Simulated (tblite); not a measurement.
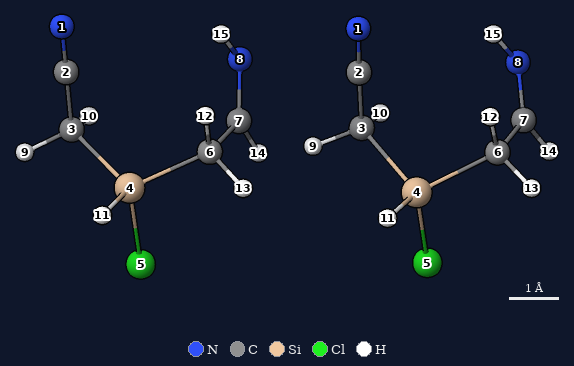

Two geometries of C4H7ClN2Si, drawn at one scale. One is the start of a relaxation, the other its converged end. The picture is a ball-and-stick view, seen face on.

The calculation used GFN2-xTB geometry optimisation, gas phase in tblite. 

### Which one is relaxed?

The right one is the relaxed one. The energy falls by 0.242 eV in 81 geometry steps. The largest move after the best rigid fit is that of H15, 0.39 Å. By element the largest moves are H 0.39 Å, N 0.22 Å, C 0.12 Å, Si 0.10 Å, Cl 0.08 Å. Among the contacts that change: Si4–C6 1.858 → 1.913 Å, C3–Si4 1.874 → 1.922 Å, Si4–Cl5 2.065 → 2.019 Å, C7–N8 1.297 → 1.252 Å. Bond angles that change, for instance: C3–Si4–C6 112.8° → 107.4°, C6–C7–N8 123.2° → 127.9°, Cl5–Si4–H11 105.7° → 110.2°. Cost: 0.67 s on 1 thread of Arm Neoverse V1, with other jobs on the host.
